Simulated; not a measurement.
Single-point calculation, with input and output: HF

- system: HF, SMILES F
- method: MP2/cc-pVTZ, RHF

The geometry comes from this level: PBE0-D4/def2-TZVP.

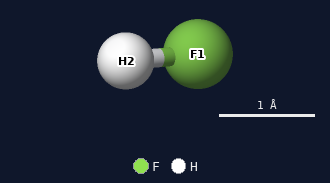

The structure as given in the input (ball-and-stick view, seen at a tilt; atoms are numbered from 1 in the order of the input).

### Input file
```yaml
basis:
  gaussian: {orbitals: cc-pVTZ}
crystal:
  periodic: [false, false, false]
  atoms:
    - symbol: F
      position_ang: [-0.390000, 0.144600, -0.196400]
    - symbol: H
      position_ang: [0.390000, -0.144600, 0.196400]
correlation: {method: mp2, frozen_orbitals: {F: 1, H: 0}}
```

Machine: 1 thread of AMD EPYC (Zen 3), 16 GiB of memory available, shared host.

Run as:
```bash
dft run in.yaml --threads 1 --pin off --max-ram 3480MiB --events-out events.jsonl --progress --plain --runs-dir runs
```

### Output
```
Functional definition: HF
  name "HF"
  exchange = exact_x
  correlation = 0
267 factors; integrals over basis functions are off by at most 1.1e-3 eV
mean field evaluation 1: about -2721.7806 eV, gradient 2.5e1 eV
mean field evaluation 2: about -2721.7806 eV, gradient 2.5e1 eV
mean field evaluation 4: about -2722.7087 eV, gradient 1.2e0 eV
mean field evaluation 8: about -2722.7132 eV, gradient 3.9e-5 eV
mean field -2722.71319841 eV, -100.0578645204 hartree, gradient 1.6e-6 eV, S^2 0.000000; 0 other end points of the search recorded, 0 dependent functions left out
1 core orbitals not correlated: weight in the atoms' cores, before any rotation towards them, 1.000 or more for the frozen orbitals, at most 0.000 for the correlated occupied ones
reference -2722.71319841 eV, -100.0578645204 hartree; 4, 4 occupied and 39, 39 virtual orbitals, 267 factors
second order -7.39921813 eV of doubles, -0.00000000 eV of singles
Total energy: -2730.11241655 eV, -100.3297807714 hartree
```

### Results in brief

| quantity | value |
| --- | --- |
| outcome | converged |
| total energy | −100.329781 hartree |
| SCF energy | −100.057865 hartree |
| MP2 energy | −100.329781 hartree |
| correlation energy | −0.271916 hartree |
| basis functions | 44 |
| SCF solution under orbital rotations | stable |
| peak memory | 0.08 GiB |

Cost: the run behind this (2 atoms in its input) took 0.16 s (wall time) on one thread of AMD EPYC 7R43 (Zen 3). The machine was shared with other jobs. The program was a development build.
